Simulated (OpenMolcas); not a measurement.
Run report: B2, single-point calculation

- system: B2, multiplicity 3
- method: HF/3-21G, ROHF (OpenMolcas 26.06)

A bond length was changed on purpose from its optimised value.

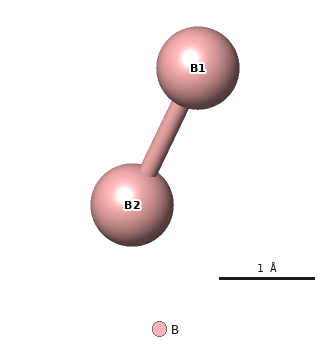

**Figure 1.** The input geometry (ball-and-stick view, seen at an oblique angle; atoms are numbered from 1 in the order of the input). Bond lengths as drawn: B–B 1.76 Å.

Input
```
&gateway
 baslib
 $CurrDir
 coord
 geom.xyz
 basis
 3-21G
 group
 NoSym

&seward

&scf
 uhf
 spin
 3
 prorbitals
 1 1

&rasscf
 fileorb
 $Project.UnaOrb
 spin
 3
 nactel
 2 0 0
 inactive
 4
 ras2
 2
 outorbitals
 Canonical
 orblisting
 Nothing
```

File geom.xyz
```
2

B      0.000000     0.000000    -0.351280
B      0.000000     0.000000     1.405120
```

Run as:
```bash
export MOLCAS_MEM=1860
pymolcas step1.inp > step1.log
```

Output
```
--- Start Module: gateway ---

                                              &GATEWAY

                       available to each process: 1.9 GB of memory, 1 thread

 Basis Set     1 Label: B.3-21G
 Basis set is read from library:.
 basistype.tbl is not found

++    Symmetry information:
      ---------------------

                    Character Table for C1

                             E
                    a        1  x, y, xy, Rz, z, xz, Ry, yz, Rx, I
--

++    Basis set information:
      ----------------------

      Basis set label: B.3-21G.........

      Electronic valence basis set:
      ------------------
      Associated Effective Charge   5.000000 au
      Associated Actual Charge      5.000000 au
      Nuclear Model: Point charge

      Shell  nPrim  nBasis  Cartesian Spherical Contaminant
         s       6       3        X
         p       3       2        X
--

++    Molecular structure info:
      -------------------------

                    ************************************************
                    **** Cartesian Coordinates / bohr, angstrom ****
                    ************************************************

     Center  Label                x              y              z                     x              y              z
        1      B1               0.000000       0.000000      -0.663823              0.000000       0.000000      -0.351280
        2      B2               0.000000       0.000000       2.655292              0.000000       0.000000       1.405120
--

            Nuclear Potential Energy              7.53212837 au

--- Stop Module: gateway /rc=_RC_ALL_IS_WELL_ ---

--- Start Module: seward ---

                                              &SEWARD

                       available to each process: 1.9 GB of memory, 1 thread

               SEWARD will generate:
                  Multipole Moment integrals up to order  2
                  Kinetic Energy integrals
                  Nuclear Attraction integrals (point charge)
                  One-Electron Hamiltonian integrals
                  Velocity integrals
                  Orbital angular momentum around (  0.0000   0.0000   0.9957 )
                  Velocity quadrupole around (  0.0000   0.0000   0.9957 )
                  Two-Electron Repulsion integrals

                   Integrals are discarded if absolute value <: 1.00E-14
                   Integral cutoff threshold is set to       <: 1.00E-16

            Nuclear Potential Energy              7.53212837 au

      Basis set specifications :
      Symmetry species         a
      Basis functions           18

--- Stop Module: seward /rc=_RC_ALL_IS_WELL_ ---

--- Start Module: scf ---

                                                &SCF

                       available to each process: 1.9 GB of memory, 1 thread

++    Input section:
      --------------

      Header of the integral files:

      Cartesian coordinates in angstrom:
      -----------------------------------------------------
      No.  Label        X            Y            Z
      -----------------------------------------------------
       1   B1         0.00000000   0.00000000  -0.35128000
       2   B2         0.00000000   0.00000000   1.40512000
      -----------------------------------------------------
      Nuclear repulsion energy =    7.53212837
--

++    Orbital specifications:
      -----------------------

      Symmetry species               1
                                     a
      Frozen orbitals                0
      Start temperature = 0.500
      End temperature   = 0.010
      Temperature Factor= 0.460
      Deleted orbitals               0
      Total number of orbitals      18
      Number of basis functions     18
--

      Molecular charge                           0.000

++    Optimization specifications:
      ----------------------------

      SCF Algorithm: Conventional USCF
      D(i)-D(i-1) density differences are used
      Number of density matrices in core                 5
      Maximum number of NDDO SCF iterations            400
      Maximum number of HF SCF iterations              400
      Threshold for SCF energy change             1.00E-09
      Threshold for density matrix                1.00E-04
      Threshold for Fock matrix                   1.50E-04
      Threshold for linear dependence             1.00E-09
      Threshold at which DIIS is turned on        1.50E-01
      Maximum depth in the DIIS procedure                5
      Maximum depth in the BFGS Hessian update          30
      Threshold at which QNR/C2DIIS is turned on  7.50E-02
      Threshold for Norm(delta) (QNR/C2DIIS)      1.00E-03
      All orbitals punched on: UHFORB
--

      Input vectors read from INPORB
      Orbital file label: *Guess orbitals

++ Convergence information
                               UHF SCF        iterations: Energy and convergence statistics

Iter     Tot. SCF        One-elec.       Two-elec.     Energy      Max Dij or  Max Fij      DNorm      TNorm      AccCon     Time
         Energy          Energy          Energy        Change      Delta Norm                                                in Sec.
   1   -47.361503332   -78.951776762    24.058145063   0.00E+00    7.55E-02*   2.60E-01*    3.97E+00   2.01E+01   None         0.
   2   -47.629098844   -77.728596554    22.567369343  -2.68E-01*   4.82E-02*   4.20E-02*    4.48E+00   1.95E+01   EDIIS        0.
   3   -48.353578017   -79.054368742    23.168662358  -7.24E-01*   4.38E-02*   4.26E-02*    4.35E+00   1.97E+01   EDIIS        0.
   4   -48.605646230   -79.083962183    22.946187586  -2.52E-01*   4.02E-02*   1.74E-02*    9.47E-01   1.96E+01   EDIIS        0.
   5   -48.724642262   -79.198271070    22.941500441  -1.19E-01*   7.48E-02*   2.51E-02*    8.84E-01   1.97E+01   EDIIS        0.
   6   -48.744854052   -79.241584252    22.964601834  -2.02E-02*   4.01E-02*   1.35E-02*    4.75E-01   1.97E+01   EDIIS        0.
   7   -48.745771239   -79.247384000    22.969484395  -9.17E-04*   1.83E-02*   6.14E-03*    2.78E-01   1.97E+01   EDIIS        0.
   8   -48.745952491   -79.249994993    22.971914134  -1.81E-04*   8.47E-03*   2.85E-03*    1.27E-01   1.97E+01   EDIIS        0.
   9   -48.745990443   -79.250685386    22.972566576  -3.80E-05*   3.98E-03*   1.34E-03*    5.90E-02   1.97E+01   EDIIS        0.
  10   -48.745998590   -79.250852961    22.972726004  -8.15E-06*   1.89E-03*   6.34E-04*    2.77E-02   1.97E+01   EDIIS        0.
  11   -48.746000375   -79.250875603    22.972746862  -1.78E-06*   8.96E-04*   3.01E-04*    1.31E-02   1.97E+01   EDIIS        0.
  12   -48.751632446   -79.250870605    22.967109792  -5.63E-03*   1.08E-02*   7.09E-03*    1.76E-01   1.97E+01   EDIIS        0.
  13   -48.821510759   -79.266713256    22.913074130  -6.99E-02*   4.35E-02*   2.03E-02*    4.69E-01   1.97E+01   EDIIS        0.
  14   -48.822094628   -79.303318522    22.949095527  -5.84E-04*   1.36E-02*   6.34E-03*    5.29E-02   1.97E+01   EDIIS        0.

       Fermi aufbau procedure completed!
      nOcc(alpha)=    6
      nOcc(beta) =    4

  15   -48.822164960   -79.305983814    22.951690487  -7.03E-05*   5.10E-04*   3.67E-03*    2.04E-02   1.97E+01   c2DIIS       0.
  16   -48.822176787   -79.306989183    22.952684030  -1.18E-05*   4.91E-04    1.15E-04     3.34E-03   1.97E+01   QNRc2DIIS    0.
  17   -48.822176870   -79.306919316    22.952614079  -8.32E-08*   4.83E-04    4.73E-05     1.61E-03   1.97E+01   QNRc2DIIS    0.
  18   -48.822176896   -79.306873676    22.952568413  -2.65E-08*   5.41E-05    7.98E-06     1.68E-03   1.97E+01   QNRc2DIIS    0.
  19   -48.822176897   -79.306877243    22.952571980  -4.02E-10    7.91E-06    1.06E-06     1.72E-04   1.97E+01   QNRc2DIIS    0.

       Convergence after  19 Iterations
--

 *****************************************************************************************************************************
 *                                             SCF/KS-DFT Program, Final results                                             *
 *                                                       Final Results                                                       *
 *****************************************************************************************************************************

::    Total SCF energy                                -48.8221768967
      One-electron energy                             -79.3068772434
      Two-electron energy                              22.9525719798
      Nuclear repulsion energy                          7.5321283669
      Kinetic energy (interpolated)                    48.7596066432
      Virial theorem                                    1.0012832395
      Total spin, S(S+1)                                2.0211565563
      Total spin, S                                     1.0070356852
      Max non-diagonal density matrix element           0.0000058818
      Max non-diagonal Fock matrix element              0.0000009330

      All orbitals with orbital energies smaller than  E(LUMO)+0.5 are printed

++    Molecular orbitals:
      -------------------

      Title: UHF orbitals (alpha)

      Molecular orbitals for symmetry species 1: a

          Orbital            1         2         3         4         5         6         7         8         9        10
          Energy           -7.6489   -7.6483   -0.7322   -0.4692   -0.3637   -0.3234   -0.0188    0.0801    0.1408    0.3166
          Occ. No.          1.0000    1.0000    1.0000    1.0000    1.0000    1.0000    0.0000    0.0000    0.0000    0.0000

--

      All orbitals with orbital energies smaller than  E(LUMO)+0.5 are printed

++    Molecular orbitals:
      -------------------

      Title: UHF orbitals (beta)

      Molecular orbitals for symmetry species 1: a

          Orbital            1         2         3         4         5         6         7         8         9        10
          Energy           -7.6369   -7.6356   -0.6333   -0.3102    0.0056    0.0336    0.0432    0.1656    0.1897    0.3609
          Occ. No.          1.0000    1.0000    1.0000    1.0000    0.0000    0.0000    0.0000    0.0000    0.0000    0.0000

--

++    Molecular charges:
      ------------------

      Mulliken charges per centre and basis function type
      ---------------------------------------------------

                            B1                      B2
                     alpha        beta       alpha        beta
      1s           1.8910      1.9135      1.8910      1.9135
      2px          0.0096      0.0000      0.0096      0.0000
      2pz          0.6090      0.0865      0.6090      0.0865
      2py          0.4904      0.0000      0.4904      0.0000
      Total        3.0000      2.0000      3.0000      2.0000
      Total              5.0000                  5.0000

      Charge           -0.0000                  0.0000

      Total electronic charge=   10.000000

      Total            charge=   -0.000000
--

++    Molecular orbitals:
      -------------------

      Title: Natural orbitals

      Molecular orbitals for symmetry species 1: a

          Orbital            1         2         3         4         5         6         7         8         9        10
          Energy           -7.6428   -7.5363   -0.7884   -0.3848   -0.1545   -0.1419    0.5271    0.6635    0.9369    0.7309
          Occ. No.          2.0000    2.0000    2.0000    1.9893    1.0000    1.0000    0.0107    0.0000    0.0000    0.0000

          Orbital           11        12        13        14        15        16        17        18
          Energy           -0.0066    0.1365    0.1532    0.6745    0.6406    0.6450    0.6954    0.6959
          Occ. No.          0.0000    0.0000    0.0000    0.0000    0.0000    0.0000    0.0000    0.0000

--

++    Molecular properties:
      ---------------------

      Charge (e):
                      =   -0.0000
      Dipole Moment (debye):
      Origin of the operator (angstrom)=    0.0000    0.0000    0.5269
                   X=  4.0912E-16               Y= -7.2235E-16               Z=  8.2774E-14           Total=  8.2778E-14
      Quadrupole Moment (debye*angstrom):
      Origin of the operator (angstrom)=    0.0000    0.0000    0.5269
                  XX= -1.1133E+01              XY= -4.5581E-01              XZ= -1.1443E-15              YY= -1.4328E+01
                  YZ=  1.8894E-15              ZZ= -1.8104E+01
      In traceless form (debye*angstrom)
                  XX=  5.0831E+00              XY= -6.8372E-01              XZ= -1.7165E-15              YY=  2.9084E-01
                  YZ=  2.8341E-15              ZZ= -5.3739E+00
--

--- Stop Module: scf /rc=_RC_ALL_IS_WELL_ ---

--- Start Module: rasscf ---

                                              &RASSCF

                       available to each process: 1.9 GB of memory, 1 thread

      Header of the ONEINT file:
      --------------------------

      OrdInt status: non-squared

      Cartesian coordinates in angstrom:
      -----------------------------------------------------
      No.  Label        X            Y            Z
      -----------------------------------------------------
       1   B1         0.00000000   0.00000000  -0.35128000
       2   B2         0.00000000   0.00000000   1.40512000
      -----------------------------------------------------
      Nuclear repulsion energy =    7.53212837

++    Wave function specifications:
      -----------------------------

      Number of closed shell electrons           8
      Number of electrons in active shells       2
      Max number of holes in RAS1 space          0
      Max nr of electrons in RAS3 space          0
      Number of inactive orbitals                4
      Number of active orbitals                  2
      Number of secondary orbitals              12
      Spin quantum number                      1.0
      State symmetry                             1
--

++    Orbital specifications:
      -----------------------

      Symmetry species                           1
                                                 a
      Frozen orbitals                            0
      Inactive orbitals                          4
      Active orbitals                            2
      RAS1 orbitals                              0
      RAS2 orbitals                              2
      RAS3 orbitals                              0
      Secondary orbitals                        12
      Deleted orbitals                           0
      Number of basis functions                 18
--

++    CI expansion specifications:
      ----------------------------

      Number of CSFs                             1
      Number of determinants                     1
      Number of root(s) required                 1
      Root chosen for geometry opt.              1
      CI root used                               1

      highest root included in the CI            1
      max. size of the explicit Hamiltonian      1
--

++    Optimization specifications:
      ----------------------------

      RASSCF algorithm: Conventional
      Maximum number of macro iterations       200
      Maximum number of SX iterations          100
      Threshold for RASSCF energy            1.000E-08
      Threshold for max MO rotation          1.000E-01
      Threshold for max BLB element          1.000E-04
      Level shift parameter                  5.000E-01
      Make Quasi-Newton update
--

      The MO-coefficients are taken from the file:
      step1.UnaOrb
      Title:UHF natural orbitals

      Total molecular charge    0.00

      ************************************************************************************************************************
      *                                            Wave function control section                                             *
      ************************************************************************************************************************

                                         RASSCF iterations: Energy and convergence statistics
                                         ----------------------------------------------------

          iter iter root      energy       change     param      element    value   shift minimum  type update hh:mm:ss
 Nr of preliminary CI iterations:   1
        1   1    7    1   -48.81656383    0.00E+00  -4.82E-03    5  10 1  6.04E-03*  0.36   0.00    SX    NO    0:00:00
        2   1    7    1   -48.81663197   -6.81E-05*  1.94E-03    5  10 1  2.30E-03*  0.36   0.00    SX    NO    0:00:00
        3   1    7    1   -48.81664582   -1.38E-05*  1.14E-03    3   5 1 -1.02E-03*  0.36   0.00    SX    NO    0:00:00
        4   1    6    1   -48.81664922   -3.40E-06*  6.93E-04    3   5 1 -6.19E-04*  0.36   0.00    SX    NO    0:00:00
        5   1    6    1   -48.81665021   -9.86E-07*  8.83E-04    3   5 1 -3.80E-04*  0.36   2.28    LS   YES    0:00:00
        6   1    6    1   -48.81665066   -4.52E-07*  1.21E-04    4   7 1  1.38E-04*  0.36   1.00    QN   YES    0:00:00
        7   1    6    1   -48.81665070   -4.63E-08*  1.34E-04    4   7 1  7.90E-05   0.36   2.11    LS   YES    0:00:00
        8   1    4    1   -48.81665072   -1.78E-08*  1.33E-05    4  14 1 -1.72E-05   0.36   1.00    QN   YES    0:00:00
        9   1    4    1   -48.81665072   -1.18E-09   1.07E-05    4   9 1  9.52E-06   0.36   1.86    QN   YES    0:00:00
      Convergence after  9 iterations
       10   1    4    1   -48.81665072   -3.45E-10   1.07E-05    3   8 1 -1.65E-06   0.36   1.86    QN   YES    0:00:00

      ************************************************************************************************************************
                                                      Wave function printout:
                       occupation of active orbitals, and spin coupling of open shells (u,d: Spin up or down)
      ************************************************************************************************************************

      Note: transformation to natural orbitals
      has been made, which may change the order of the CSFs.

      printout of CI-coefficients larger than  0.05 for root  1
      energy=     -48.816651
      conf/sym  11     Coeff  Weight
             1  uu   1.00000 1.00000

      Natural orbitals and occupation numbers for root  1
      sym 1:   1.000000   1.000000

      ************************************************************************************************************************
      *                                                    Final results                                                     *
      ************************************************************************************************************************

++    Final optimization conditions:
      ------------------------------

      Average CI energy                             -48.81665072
      RASSCF energy for state  1                    -48.81665072
      Super-CI energy                                -0.00000000
      RASSCF energy change                           -0.00000000
      Max change in MO coefficients              -2.280E-05
      Max non-diagonal density matrix element     1.075E-05
      Maximum BLB matrix element                 -1.646E-06
      (orbital pair   3,   8 in symmetry   1)
      Norm of electronic gradient            2.479E-06
--

      Final state energy(ies):
      ------------------------

::    RASSCF root number  1 Total energy:    -48.81665072
      Von Neumann Entropy (Root   1) =  1.00000

      Mulliken population analysis for root number:  1
      -----------------------------------------------

++    Molecular charges:
      ------------------

      Mulliken charges per centre
      ---------------------------

                B1      B2
      Total    5.0000  5.0000

      N-E     -0.0000  0.0000

      Total electronic charge=   10.000000

      Total            charge=   -0.000000
--

      Expectation values of various properties for root number:  1
      -----------------------------------------------------------

++    Molecular properties:
      ---------------------

      Charge (e):
                      =   -0.0000
      Dipole Moment (debye):
      Origin of the operator (angstrom)=    0.0000    0.0000    0.5269
                   X=  4.2430E-14               Y=  2.6744E-13               Z=  1.2097E-12           Total=  1.2396E-12
      Quadrupole Moment (debye*angstrom):
      Origin of the operator (angstrom)=    0.0000    0.0000    0.5269
                  XX= -1.1150E+01              XY= -4.5480E-01              XZ= -1.4169E-14              YY= -1.4338E+01
                  YZ= -9.3608E-14              ZZ= -1.8348E+01
      In traceless form (debye*angstrom)
                  XX=  5.1931E+00              XY= -6.8220E-01              XZ= -2.1253E-14              YY=  4.1151E-01
                  YZ= -1.4041E-13              ZZ= -5.6046E+00
--

      Mulliken spin population analysis for root number:  1
      ---------------------------------------------------

++    Molecular charges:
      ------------------

      Mulliken spin population per centre
      ---------------------------

                B1      B2
      Total    1.0000  1.0000

      Total electronic spin=    2.000000
--

      Canonical orbitals are written to the RASORB file
      Natural orbitals for root   1 are written to the RASORB.1 file
      Spin density orbitals for root   1 are written to the SPDORB.1 file

--- Stop Module: rasscf /rc=_RC_ALL_IS_WELL_ ---

.##################.
.# Happy landing! #.
.##################.

    Timing: Wall=2.29 User=1.76 System=0.52
```

Key numbers

| quantity | value |
| --- | --- |
| outcome | converged |
| total energy | −48.816651 hartree |
| basis functions | 18 |
| dipole moment | 0.00 debye |
| hardware | 1 thread of Arm Neoverse V1, 24 GiB of memory available, shared host |
| wall time | 2.5 s |
| peak memory | 0.37 GiB |
